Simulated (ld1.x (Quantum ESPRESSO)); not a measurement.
# A PAW potential for vanadium, from input to tests

Task: generate the file, and judge it by its errors in other configurations, its logarithmic derivatives, its ghosts and its cutoff.

Method: ld1.x (Quantum ESPRESSO) 7.5, PBEsol, scalar-relativistic.

## (1) Settings

Typed settings, in words:

* element: vanadium (V, Z = 23)
* type: PAW
* frozen core: [Ne]
* valence charge: 13
* reference configuration: 3s2 3p6 3d3 4s2 4p0
* partial waves: 3s (bound): rcut 1.74, rcutus 1.94 bohr; 4s (bound): rcut 1.74, rcutus 1.94 bohr; 3p (bound): rcut 2.74, rcutus 3.00 bohr; 4p (bound, empty): rcut 2.74, rcutus 3.00 bohr; 3d (bound): rcut 1.40, rcutus 1.94 bohr; 3d channel at 0.4 Ry: rcut 1.40, rcutus 1.94 bohr
* local potential: all-electron potential smoothed inside 1.60 bohr (lloc = -1)
* core correction: Bessel-smoothed model core inside 0.70 bohr
* augmentation charge: BG, radius 1.60 bohr

An earlier all-electron run gives the scale for the radii.

All-electron outer shells of the reference configuration (PBEsol, scalar-relativistic, ld1.x):

```json
{"shell": "2s", "level (eV)": "-601.89", "outermost node (bohr)": "0.09", "outermost maximum (bohr)": "0.26"}
{"shell": "2p", "level (eV)": "-502.79", "outermost node (bohr)": "–", "outermost maximum (bohr)": "0.21"}
{"shell": "3s", "level (eV)": "-70.03", "outermost node (bohr)": "0.38", "outermost maximum (bohr)": "0.82"}
{"shell": "3p", "level (eV)": "-43.95", "outermost node (bohr)": "0.35", "outermost maximum (bohr)": "0.84"}
{"shell": "3d", "level (eV)": "-5.18", "outermost node (bohr)": "–", "outermost maximum (bohr)": "0.90"}
{"shell": "4s", "level (eV)": "-4.72", "outermost node (bohr)": "1.17", "outermost maximum (bohr)": "2.76"}
{"shell": "4p", "level (eV)": "-1.43", "outermost node (bohr)": "1.30", "outermost maximum (bohr)": "3.63"}
```

## (2) Generation

The input, V.in:

```
 &input
   title='V', zed=23., rel=1, dft='PBESOL', iswitch=3,
   config='[Ar] 3d3 4s2 4p0',
   nld=3, rlderiv=3.25, eminld=-7.0, emaxld=5.0, deld=0.02
 /
 &inputp
   pseudotype=3, lpaw=.true., tm=.true., lloc=-1, rcloc=1.60,
   nlcc=.true., new_core_ps=.true., rcore=0.70,
   which_augfun='BG', rmatch_augfun=1.60,
   file_pseudopw='V.UPF', file_wfcaegen='ae.wfc', file_wfcncgen='nc.wfc', file_beta='beta', file_chi='chi', file_wfcusgen='us.wfc'
 /
6
3S  1  0   2.00   0.00  1.74  1.94  0.0
4S  2  0   2.00   0.00  1.74  1.94  0.0
3P  2  1   6.00   0.00  2.74  3.00  0.0
4P  3  1   0.00   0.00  2.74  3.00  0.0
3D  3  2   3.00   0.00  1.40  1.94  0.0
3D  3  2   0.00   0.40  1.40  1.94  0.0
 &test
   configts(1)='3s2 3p6 3d3 4s2 4p0'
 /
```

The run is started by

```sh
$ ld1.x < V.in > V.out
```

The output, V.out (without the banner and most projector matrices):

```text
     Program LD1 v.7.5
     --------------------------- All-electron run ----------------------------

     V
     scalar relativistic calculation

     atomic number is 23.00
     dft =PBESOL   lsd =0 sic =0 latt =0  beta=0.20 tr2=1.0E-14
     Exchange-correlation= PBESOL
                           (   1   4  10   8   0   0   0)
     mesh =1181 r(mesh) = 100.93793 a.u. xmin = -7.00 dx = 0.01250
     1 Ry =  13.60569312 eV, c = 137.03599908

     n l     nl                  e(Ry)          e(Ha)          e(eV)
     1 0     1S 1( 2.00)      -393.8337      -196.9169     -5358.3810
     2 0     2S 1( 2.00)       -44.2380       -22.1190      -601.8891
     2 1     2P 1( 6.00)       -36.9544       -18.4772      -502.7899
     3 0     3S 1( 2.00)        -5.1474        -2.5737       -70.0346
     3 1     3P 1( 6.00)        -3.2300        -1.6150       -43.9468
     3 2     3D 1( 3.00)        -0.3810        -0.1905        -5.1837
     4 0     4S 1( 2.00)        -0.3466        -0.1733        -4.7157
     4 1     4P 1( 0.00)        -0.1048        -0.0524        -1.4254

     final scf error:  4.9E-15 reached in  28 iterations

     Etot =   -1895.971570 Ry,    -947.985785 Ha,  -25796.007356 eV

     Ekin =    1913.287696 Ry,     956.643848 Ha,   26031.605244 eV
     Encl =   -4514.877961 Ry,   -2257.438980 Ha,  -61428.044020 eV
     Eh   =     793.754128 Ry,     396.877064 Ha,   10799.575083 eV
     Exc  =     -88.135434 Ry,     -44.067717 Ha,   -1199.143662 eV

     normalization and overlap integrals

     s(1S/1S) =  1.000000  <r> =   0.0665  <r2> =    0.0059  r(max) =   0.0435
     s(2S/2S) =  1.000000  <r> =   0.3085  <r2> =    0.1125  r(max) =   0.2565
     s(2P/2P) =  1.000000  <r> =   0.2743  <r2> =    0.0927  r(max) =   0.2074
     s(3S/3S) =  1.000000  <r> =   0.9493  <r2> =    1.0402  r(max) =   0.8204
     s(3P/3P) =  1.000000  <r> =   1.0173  <r2> =    1.2210  r(max) =   0.8411
     s(3D/3D) =  1.000000  <r> =   1.4493  <r2> =    2.8542  r(max) =   0.8954
     s(4S/4S) =  1.000000  <r> =   3.3373  <r2> =   12.8724  r(max) =   2.7580
     s(4P/4P) =  1.000000  <r> =   4.6680  <r2> =   25.8837  r(max) =   3.6310

     ------------------------ End of All-electron run ------------------------

     --------------------- Generating PAW atomic setup --------------------

      Generating local potential from pseudized AE potential:
      Matching radius rcloc =   1.6000

      Local pseudo, rcloc= 1.591 Estimated cut-off energy=     9.79 Ry

      Computing core charge for nlcc:

       r > 0.71 : true rho core
      Core charge pseudized with two Bessel functions
      Integrated core pseudo-charge :   2.24
      Wfc-us  3S rcutus= 1.944  Estimated cut-off energy=    15.05 Ry
      Wfc-us  4S rcutus= 1.944  Estimated cut-off energy=    31.09 Ry
      Wfc-us  3P rcutus= 2.973  Estimated cut-off energy=    10.40 Ry
      Wfc-us  4P rcutus= 2.973  Estimated cut-off energy=     8.18 Ry
      Wfc-us  3D rcutus= 1.944  Estimated cut-off energy=    30.67 Ry
      Wfc-us  3D rcutus= 1.944  Estimated cut-off energy=    45.19 Ry

     Required augmentation: BG   radius:    1.600000
     Message from routine us2paw:
     WARNING: using Bloechl style augmentation functions is not a good idea, as analytical overlap are not implemented in pwscf: use BESSEL or GAUSS instead.
     Message from routine us2paw:
     WARNING: using Bloechl style augmentation functions is not a good idea, as analytical overlap are not implemented in pwscf: use BESSEL or GAUSS instead.
     Message from routine us2paw:
     WARNING: using Bloechl style augmentation functions is not a good idea, as analytical overlap are not implemented in pwscf: use BESSEL or GAUSS instead.
     Message from routine us2paw:
     WARNING: using Bloechl style augmentation functions is not a good idea, as analytical overlap are not implemented in pwscf: use BESSEL or GAUSS instead.
     [... 1 repeated line left out ...]
     WARNING: using Bloechl style augmentation functions is not a good idea, as analytical overlap are not implemented in pwscf: use BESSEL or GAUSS instead.
     [... 1 repeated line left out ...]
     WARNING: using Bloechl style augmentation functions is not a good idea, as analytical overlap are not implemented in pwscf: use BESSEL or GAUSS instead.
     [... 1 repeated line left out ...]
     WARNING: using Bloechl style augmentation functions is not a good idea, as analytical overlap are not implemented in pwscf: use BESSEL or GAUSS instead.
     [... 1 repeated line left out ...]
     WARNING: using Bloechl style augmentation functions is not a good idea, as analytical overlap are not implemented in pwscf: use BESSEL or GAUSS instead.
     [... 1 repeated line left out ...]
     WARNING: using Bloechl style augmentation functions is not a good idea, as analytical overlap are not implemented in pwscf: use BESSEL or GAUSS instead.
     [... 1 repeated line left out ...]
     WARNING: using Bloechl style augmentation functions is not a good idea, as analytical overlap are not implemented in pwscf: use BESSEL or GAUSS instead.
     [... 1 repeated line left out ...]
     WARNING: using Bloechl style augmentation functions is not a good idea, as analytical overlap are not implemented in pwscf: use BESSEL or GAUSS instead.
     [... 1 repeated line left out ...]
     WARNING: using Bloechl style augmentation functions is not a good idea, as analytical overlap are not implemented in pwscf: use BESSEL or GAUSS instead.
     [... 1 repeated line left out ...]
     WARNING: using Bloechl style augmentation functions is not a good idea, as analytical overlap are not implemented in pwscf: use BESSEL or GAUSS instead.
     [... 1 repeated line left out ...]
     WARNING: using Bloechl style augmentation functions is not a good idea, as analytical overlap are not implemented in pwscf: use BESSEL or GAUSS instead.
     [... 1 repeated line left out ...]
     WARNING: using Bloechl style augmentation functions is not a good idea, as analytical overlap are not implemented in pwscf: use BESSEL or GAUSS instead.
     [... 1 repeated line left out ...]
     WARNING: using Bloechl style augmentation functions is not a good idea, as analytical overlap are not implemented in pwscf: use BESSEL or GAUSS instead.
     [... 1 repeated line left out ...]
     WARNING: using Bloechl style augmentation functions is not a good idea, as analytical overlap are not implemented in pwscf: use BESSEL or GAUSS instead.
     [... 1 repeated line left out ...]
     WARNING: using Bloechl style augmentation functions is not a good idea, as analytical overlap are not implemented in pwscf: use BESSEL or GAUSS instead.
     [... 1 repeated line left out ...]
     WARNING: using Bloechl style augmentation functions is not a good idea, as analytical overlap are not implemented in pwscf: use BESSEL or GAUSS instead.
     [... 1 repeated line left out ...]
     WARNING: using Bloechl style augmentation functions is not a good idea, as analytical overlap are not implemented in pwscf: use BESSEL or GAUSS instead.
     [... 1 repeated line left out ...]
     WARNING: using Bloechl style augmentation functions is not a good idea, as analytical overlap are not implemented in pwscf: use BESSEL or GAUSS instead.
     [... 1 repeated line left out ...]
     WARNING: using Bloechl style augmentation functions is not a good idea, as analytical overlap are not implemented in pwscf: use BESSEL or GAUSS instead.
     [... 1 repeated line left out ...]
     WARNING: using Bloechl style augmentation functions is not a good idea, as analytical overlap are not implemented in pwscf: use BESSEL or GAUSS instead.
     [... 1 repeated line left out ...]
     WARNING: using Bloechl style augmentation functions is not a good idea, as analytical overlap are not implemented in pwscf: use BESSEL or GAUSS instead.
     [... 1 repeated line left out ...]
     WARNING: using Bloechl style augmentation functions is not a good idea, as analytical overlap are not implemented in pwscf: use BESSEL or GAUSS instead.
     [... 1 repeated line left out ...]
     WARNING: using Bloechl style augmentation functions is not a good idea, as analytical overlap are not implemented in pwscf: use BESSEL or GAUSS instead.
     Gaussians generated with zeta:    12.086487

     Estimated PAW energy = -211.342320 Ryd

     The PAW screened D coefficients
    -0.67243     2.43974     0.00000     0.00000     0.00000     0.00000
     2.43974     1.67032     0.00000     0.00000     0.00000     0.00000
     0.00000     0.00000    -3.12505    -0.16333     0.00000     0.00000
     0.00000     0.00000    -0.16333     0.13772     0.00000     0.00000
     0.00000     0.00000     0.00000     0.00000    -0.81846    -0.44880
     0.00000     0.00000     0.00000     0.00000    -0.44880    -0.27528

     The PAW descreened D coefficients (US)
    10.38653    -4.54030     0.00000     0.00000     0.00000     0.00000
    -4.54030    -6.02457     0.00000     0.00000     0.00000     0.00000
     0.00000     0.00000    29.78832     3.83010     0.00000     0.00000
     0.00000     0.00000     3.83010    -0.53509     0.00000     0.00000
     0.00000     0.00000     0.00000     0.00000    12.79511     7.97144
     0.00000     0.00000     0.00000     0.00000     7.97144     4.99217

     ------------------- End of pseudopotential generation -------------------

     [... the all-electron block is printed once more ...]


     Computing logarithmic derivative in   3.26505

       Warning: n=3, l=1 expected 1 nodes, found 0
       Setting wfc to zero for this iteration
       (This warning will only be printed once per wavefunction)

       Zero norm: self consistency problem; state:  5 (l=  1, j=0.0)
     Computing logarithmic derivative in   3.26505
     Computing the partial wave expansion
     R is outside the sphere for l=    0 j= 0.00
     R is outside the sphere for l=    0 j= 0.00
     R is outside the sphere for l=    1 j= 0.00
     R is outside the sphere for l=    1 j= 0.00
     R is outside the sphere for l=    2 j= 0.00
     R is outside the sphere for l=    2 j= 0.00

     ---------------------- Testing the pseudopotential ----------------------

     V
     scalar relativistic calculation

     atomic number is 23.00   valence charge is 13.00
     dft = SLA  PW   PSX  PSC   lsd =0 sic =0 latt =0  beta=0.20 tr2=1.0E-14
     mesh =1181 r(mesh) = 100.93793 xmin = -7.00 dx = 0.01250

     n l     nl             e AE (Ry)        e PS (Ry)    De AE-PS (Ry)
     1 0     3S   1( 2.00)       -5.14744       -5.14741       -0.00003
     2 1     3P   1( 6.00)       -3.23003       -3.23000       -0.00004
     3 2     3D   1( 3.00)       -0.38100       -0.38098       -0.00002
     2 0     4S   1( 2.00)       -0.34660       -0.34660       -0.00000
     3 1     4P   1( 0.00)       -0.10476       -0.10476        0.00000

     eps = 7.0E-16  iter =  8

     Etot =   -1895.971570 Ry,    -947.985785 Ha,  -25796.007356 eV
     Etotps =  -211.342320 Ry,    -105.671160 Ha,   -2875.458752 eV

     Ekin =     166.520471 Ry,      83.260235 Ha,    2265.626421 eV
     Encl =    -406.165775 Ry,    -203.082888 Ha,   -5526.166894 eV
     Ehrt =     116.438529 Ry,      58.219265 Ha,    1584.226894 eV
     Ecxc =     -88.135545 Ry,     -44.067772 Ha,   -1199.145173 eV
     (Ecc =      -5.229515 Ry,      -2.614757 Ha,     -71.151174 eV)

     ---------------------- End of pseudopotential test ----------------------
```

It took 1.6 s on 1 thread of Neoverse-V2, shared host. (Generation and the later configuration tests together.)

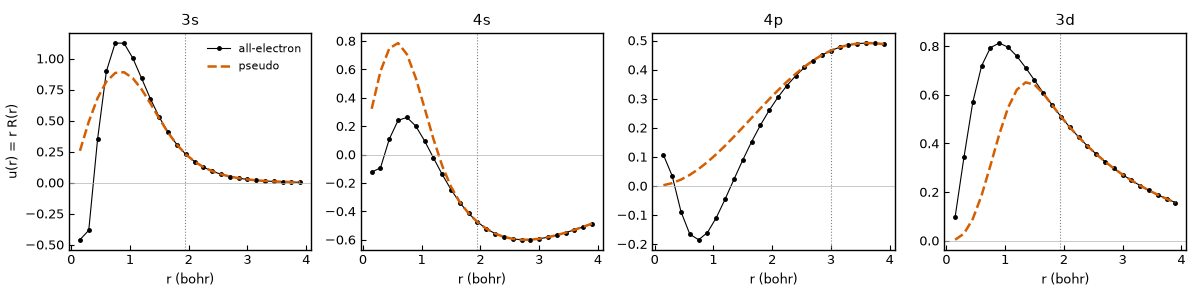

Bound waves of the atom and their pseudo partners (3s, 4s, 4p, 3d), with the matching radii dotted. The curves join 26 sampled radii, too few to resolve the innermost nodes.

[end of part 1 of 2]
